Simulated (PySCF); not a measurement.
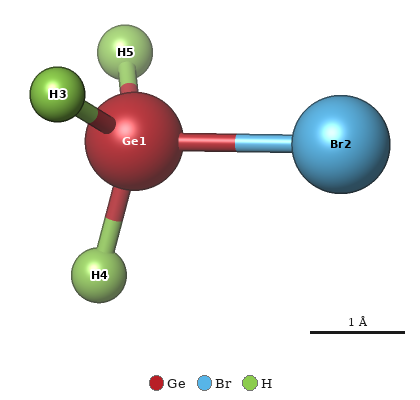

Figure 1. The structure as given in the input (ball-and-stick view, seen at a tilt; atoms are numbered from 1 in the order of the input). Sticks mark near contacts. Bond lengths as drawn: Br–Ge 2.31 Å and Ge–H 1.53 Å.

# GeH₃Br (charge −1): single-point calculation

System: GeH₃Br, charge −1, multiplicity 2.
Method: revPBE/aug-cc-pVDZ, UKS (PySCF 2.14.0).

The geometry is that of the parent species in another charge or spin state. The geometry comes from this level: PBE0-D4/def2-TZVP.

**The program's output**
```
WARN: HOMO -0.0711990180536348 >= LUMO -0.0711990180536355

converged SCF energy = -4652.54198253212  <S^2> = 0.75027915  2S+1 = 2.0002791
Final energy -4652.541982532117
```

This output came from the following input.

**The input (run.py)**
```python
from pyscf import gto, dft

mol = gto.M(
    atom=[
    ('Ge', (0.139040, 0.013690, -0.129150)),
    ('Br', (-1.548450, -0.152490, 1.438270)),
    ('H', (0.128210, 1.452190, -0.655100)),
    ('H', (-0.172230, -0.995930, -1.238090)),
    ('H', (1.453450, -0.317450, 0.584070)),
],
    max_memory=1860,
    basis='aug-cc-pvdz',
    charge=-1,
    verbose=3,
    spin=1,
)

mf = dft.UKS(mol, xc='revpbe')
mf.grids.level = 5
mf.conv_tol = 1e-10
mf.kernel()
if not mf.converged:
    mf = mf.newton().run(mf.mo_coeff, mf.mo_occ)

energy = mf.e_tot
print('Final energy', energy)
```

Launch command:
```bash
OMP_NUM_THREADS=1 python run.py
```

**Results in brief**

```tsv
quantity	value
outcome	converged
total energy	−4652.541983 hartree
basis functions	99
⟨S²⟩	0.750
hardware	1 thread of Arm Neoverse V1, 24 GiB of memory available, shared host
wall time	35 s
peak memory	0.53 GiB
```

**Notes**

Also noted for this run: dipole of an ion depends on the origin.
